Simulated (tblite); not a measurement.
**Run report: C5H12Si, saddle-point search**

C5H12Si, computed with GFN2-xTB saddle search (eigenvector following) and harmonic vibrations, gas phase (tblite 0.8.0).

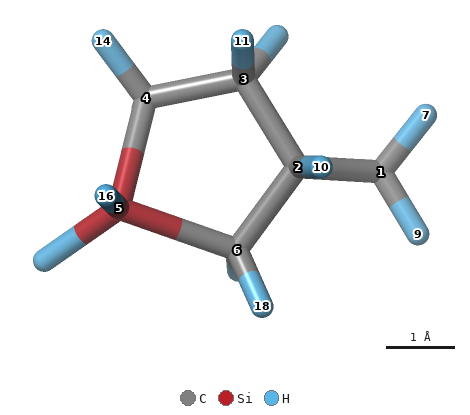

The structure as given in the input (stick view, seen at a tilt; atoms are numbered from 1 in the order of the input).

### The input
```
{"job": {"xc": "GFN2-xTB", "basis": "xTB", "kind": "saddle"}, "charge": 0, "multiplicity": 1}
C     -1.974788    -0.202681    -0.770842
C     -0.787684     0.406530    -0.030458
C     -0.269002    -0.528874     1.091663
C      1.204531    -0.894402     0.887249
Si     1.932410     0.641374     0.039870
C      0.348399     0.762611    -1.002454
H     -2.799643    -0.393436    -0.086597
H     -1.688426    -1.143593    -1.237428
H     -2.327713     0.472336    -1.548608
H     -1.125927     1.336461     0.438872
H     -0.366399    -0.012223     2.048477
H     -0.882234    -1.429992     1.151616
H      1.286411    -1.743285     0.206003
H      1.654461    -1.201855     1.828604
H      3.172817     0.427566    -0.705297
H      2.081880     1.765382     0.970607
H      0.386655     0.017717    -1.800749
H      0.154253     1.720362    -1.480531
```

The first line tells a small driver script what to run in tblite; the rest is the geometry in Å.

Run on 1 CPU thread, shared host.

Run as:
```bash
OMP_NUM_THREADS=1 python <driver script> task.json out
```

### Log
```
step      E/eV     max force
  0    -504.65689   0.0474
  1    -504.66746   0.0781
  2    -504.67011   0.1031
  3    -504.66952   0.0799
  4    -504.67027   0.0119
  5    -504.67028   0.0044
lowest wavenumbers (cm-1): -75.2 134.9 254.0 330.3 357.8 409.9
```

### Trajectory as extended XYZ (Å, eV, eV/Å), 6 frames, from step=0 to step=5
```
18
Properties=species:S:1:pos:R:3:forces:R:3 step=0 energy=-504.65689
C    -1.9748   -0.2027   -0.7708    0.0010  -0.0050  -0.0040
C    -0.7877    0.4065   -0.0305   -0.0020   0.0000  -0.0010
C    -0.2690   -0.5289    1.0917   -0.0010  -0.0010   0.0030
C     1.2045   -0.8944    0.8872   -0.0030  -0.0050  -0.0030
Si    1.9324    0.6414    0.0399   -0.0010   0.0010   0.0030
C     0.3484    0.7626   -1.0025    0.0000   0.0120   0.0090
H    -2.7996   -0.3934   -0.0866   -0.0010  -0.0060   0.0020
H    -1.6884   -1.1436   -1.2374   -0.0020  -0.0090  -0.0010
H    -2.3277    0.4723   -1.5486    0.0090   0.0010  -0.0020
H    -1.1259    1.3365    0.4389   -0.0150   0.0020  -0.0130
H    -0.3664   -0.0122    2.0485   -0.0070  -0.0200   0.0120
H    -0.8822   -1.4300    1.1516   -0.0090  -0.0070  -0.0260
H     1.2864   -1.7433    0.2060   -0.0140  -0.0290   0.0310
H     1.6545   -1.2019    1.8286    0.0270   0.0390  -0.0010
H     3.1728    0.4276   -0.7053   -0.0240  -0.0220  -0.0180
H     2.0819    1.7654    0.9706    0.0180   0.0100  -0.0150
H     0.3867    0.0177   -1.8007    0.0080   0.0160   0.0040
H     0.1543    1.7204   -1.4805    0.0140   0.0210   0.0210
18
Properties=species:S:1:pos:R:3:forces:R:3 step=1 energy=-504.66746
C    -1.9780   -0.1971   -0.7769   -0.0010   0.0010   0.0000
C    -0.7925    0.4028   -0.0255   -0.0010  -0.0010   0.0060
C    -0.2784   -0.5531    1.0822   -0.0060  -0.0230   0.0360
C     1.2130   -0.8764    0.9189    0.0050  -0.0490   0.0200
Si    1.9370    0.6343    0.0233    0.0240   0.0020   0.0000
C     0.3404    0.7795   -0.9931    0.0000   0.0080  -0.0080
H    -2.8113   -0.3797   -0.1004    0.0040  -0.0050  -0.0030
H    -1.6959   -1.1416   -1.2393    0.0020   0.0020  -0.0050
H    -2.3161    0.4804   -1.5592    0.0000  -0.0010   0.0050
H    -1.1341    1.3247    0.4574   -0.0020  -0.0040  -0.0020
H    -0.4282   -0.0759    2.0547    0.0050  -0.0370  -0.0550
H    -0.8673   -1.4747    1.0849    0.0360   0.0500  -0.0030
H     1.3337   -1.7607    0.2867   -0.0070   0.0540   0.0560
H     1.6613   -1.1180    1.8826   -0.0310   0.0230  -0.0580
H     3.1446    0.3644   -0.7611   -0.0320   0.0000   0.0140
H     2.1510    1.7783    0.9190    0.0030  -0.0260  -0.0260
H     0.3706    0.0590   -1.8141   -0.0020   0.0180   0.0120
H     0.1501    1.7538   -1.4400    0.0040  -0.0120   0.0120
18
Properties=species:S:1:pos:R:3:forces:R:3 step=2 energy=-504.67011
C    -1.9851   -0.1842   -0.7786    0.0040  -0.0040  -0.0030
C    -0.7924    0.3987   -0.0246   -0.0010  -0.0050   0.0110
C    -0.2833   -0.5725    1.0723   -0.0010  -0.0340   0.0520
C     1.2208   -0.8609    0.9452   -0.0090  -0.0610   0.0170
Si    1.9401    0.6303    0.0128    0.0140  -0.0050   0.0130
C     0.3379    0.7780   -0.9932    0.0020   0.0000   0.0020
H    -2.8086   -0.3916   -0.0975   -0.0010   0.0000  -0.0010
H    -1.7045   -1.1132   -1.2733   -0.0020   0.0120   0.0070
H    -2.3360    0.5149   -1.5360    0.0030  -0.0060   0.0080
H    -1.1252    1.3182    0.4692    0.0010  -0.0050  -0.0010
H    -0.4750   -0.1247    2.0524    0.0150  -0.0510  -0.0850
H    -0.8500   -1.5083    1.0335    0.0530   0.0760   0.0010
H     1.3753   -1.7650    0.3480   -0.0140   0.0780   0.0660
H     1.6589   -1.0574    1.9246   -0.0430   0.0210  -0.0800
H     3.1321    0.3283   -0.7833   -0.0180   0.0040   0.0110
H     2.1835    1.7902    0.8795   -0.0020  -0.0240  -0.0180
H     0.3633    0.0639   -1.8189    0.0000   0.0010  -0.0010
H     0.1482    1.7554   -1.4321   -0.0010   0.0020   0.0000
18
Properties=species:S:1:pos:R:3:forces:R:3 step=3 energy=-504.66952
C    -1.9658   -0.2162   -0.7905    0.0000  -0.0090   0.0080
C    -0.8025    0.4049   -0.0205    0.0000   0.0130  -0.0240
C    -0.2853   -0.5465    1.0884    0.0140   0.0270  -0.0390
C     1.2052   -0.8682    0.9365    0.0350   0.0120  -0.0150
Si    1.9433    0.6155    0.0081    0.0290   0.0260  -0.0140
C     0.3313    0.8105   -0.9775    0.0040   0.0120  -0.0470
H    -2.7956   -0.4433   -0.1224    0.0160   0.0060  -0.0100
H    -1.6504   -1.1395   -1.2748   -0.0040   0.0110   0.0100
H    -2.3230    0.4685   -1.5575   -0.0040   0.0020  -0.0050
H    -1.1705    1.3158    0.4642    0.0030  -0.0080  -0.0110
H    -0.4413   -0.0710    2.0557   -0.0140   0.0360   0.0700
H    -0.8685   -1.4668    1.0898   -0.0410  -0.0620  -0.0050
H     1.3299   -1.7688    0.3339    0.0080  -0.0150  -0.0070
H     1.6493   -1.0795    1.9068    0.0090   0.0010   0.0040
H     3.1175    0.2926   -0.8112   -0.0550   0.0170   0.0400
H     2.2295    1.7607    0.8843   -0.0120  -0.0510  -0.0380
H     0.3484    0.1252   -1.8305   -0.0030   0.0510   0.0570
H     0.1484    1.8062   -1.3827    0.0140  -0.0680   0.0260
18
Properties=species:S:1:pos:R:3:forces:R:3 step=4 energy=-504.67027
C    -1.9698   -0.2082   -0.7868   -0.0010   0.0040   0.0000
C    -0.7993    0.4043   -0.0220    0.0030  -0.0010   0.0010
C    -0.2841   -0.5520    1.0844   -0.0020  -0.0020   0.0010
C     1.2096   -0.8678    0.9358    0.0020  -0.0050   0.0010
Si    1.9416    0.6189    0.0086   -0.0070  -0.0030   0.0040
C     0.3334    0.8023   -0.9818    0.0000  -0.0040   0.0030
H    -2.7992   -0.4239   -0.1157   -0.0060  -0.0010   0.0040
H    -1.6646   -1.1363   -1.2669    0.0020  -0.0070  -0.0050
H    -2.3228    0.4761   -1.5562   -0.0010   0.0030  -0.0020
H    -1.1585    1.3176    0.4638    0.0000   0.0030   0.0020
H    -0.4475   -0.0825    2.0563    0.0000  -0.0010  -0.0020
H    -0.8652   -1.4764    1.0765    0.0000   0.0000   0.0000
H     1.3395   -1.7690    0.3342    0.0020   0.0030   0.0040
H     1.6538   -1.0762    1.9070   -0.0020   0.0030  -0.0040
H     3.1204    0.3086   -0.8009    0.0050  -0.0040  -0.0060
H     2.2111    1.7626    0.8854    0.0040   0.0100   0.0050
H     0.3521    0.1102   -1.8260    0.0000  -0.0020  -0.0060
H     0.1496    1.7917   -1.3957    0.0000   0.0050   0.0000
18
Properties=species:S:1:pos:R:3:forces:R:3 step=5 energy=-504.67028
C    -1.9675   -0.2121   -0.7887    0.0010   0.0020   0.0000
C    -0.8008    0.4049   -0.0215    0.0000   0.0000   0.0000
C    -0.2848   -0.5493    1.0865   -0.0020  -0.0020   0.0000
C     1.2080   -0.8682    0.9356    0.0010  -0.0030   0.0010
Si    1.9420    0.6169    0.0077   -0.0020   0.0010   0.0010
C     0.3324    0.8068   -0.9795    0.0000  -0.0020  -0.0020
H    -2.7978   -0.4306   -0.1195   -0.0020   0.0000   0.0020
H    -1.6579   -1.1394   -1.2679    0.0000  -0.0020  -0.0020
H    -2.3211    0.4707   -1.5592    0.0000   0.0020  -0.0010
H    -1.1646    1.3169    0.4635    0.0000   0.0000   0.0000
H    -0.4450   -0.0769    2.0573    0.0010  -0.0010  -0.0020
H    -0.8676   -1.4726    1.0825    0.0000   0.0010   0.0000
H     1.3355   -1.7699    0.3343    0.0010   0.0030   0.0030
H     1.6531   -1.0770    1.9064   -0.0010   0.0010  -0.0020
H     3.1173    0.3019   -0.8060    0.0000  -0.0010  -0.0010
H     2.2195    1.7596    0.8842    0.0010   0.0020   0.0000
H     0.3498    0.1194   -1.8278    0.0000   0.0020   0.0000
H     0.1496    1.7988   -1.3879    0.0010  -0.0020   0.0020
```

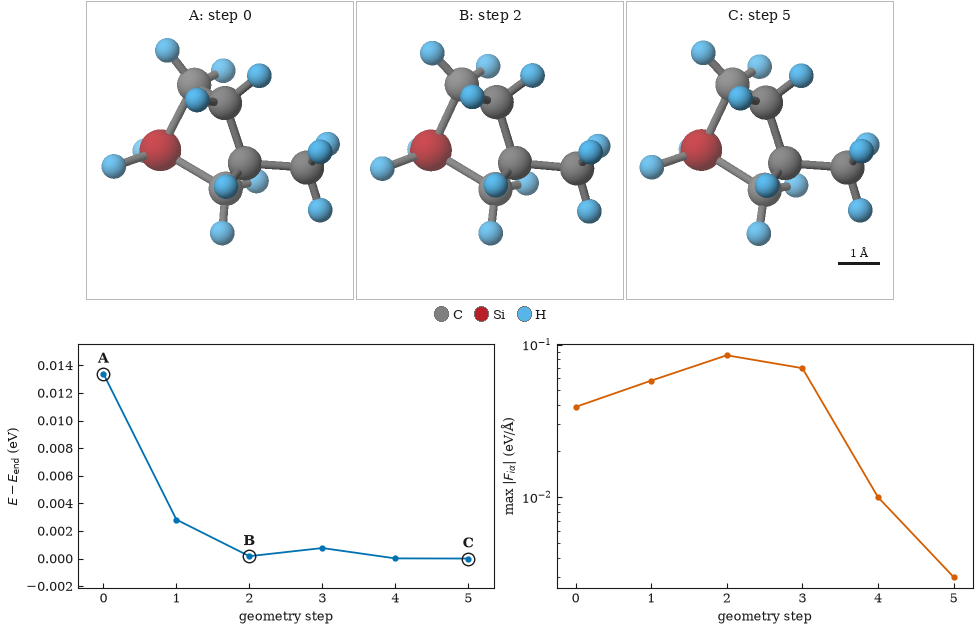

Frames of the saddle-point search (ball-and-stick view, seen at a tilt) above the curves, on which the letters mark them (steps are counted from 0).

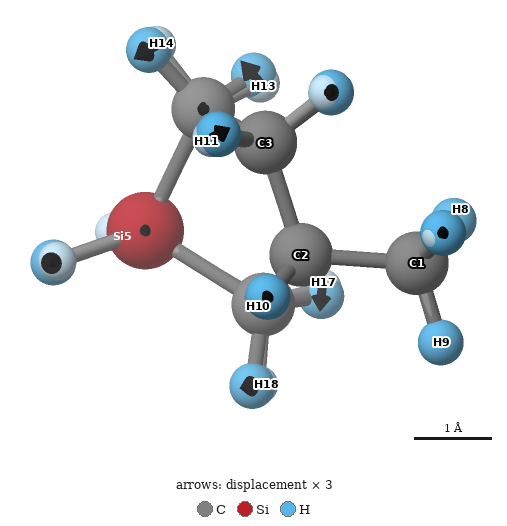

Start (faint) and end (solid) with the displacements as black arrows, magnified 3 times (ball-and-stick view, seen at a tilt). The two geometries are laid on each other by the best rigid fit. The energy falls by 0.013 eV in 5 geometry steps. The largest force component goes from 0.039 to 0.003 eV/Å. The largest move after the best rigid fit is that of H15, 0.17 Å. By element the largest moves are H 0.17 Å, C 0.06 Å, Si 0.04 Å. (Atoms are counted from 1 in the order of the input.)

### Summary

| quantity | value |
| --- | --- |
| outcome | converged |
| total energy | −504.6703 eV |
| point group | C1 |
| wall time | 3.3 s |
| peak memory | 0.2 GiB |

Hardware: one thread of AMD EPYC 7B13. The machine was shared with other jobs.
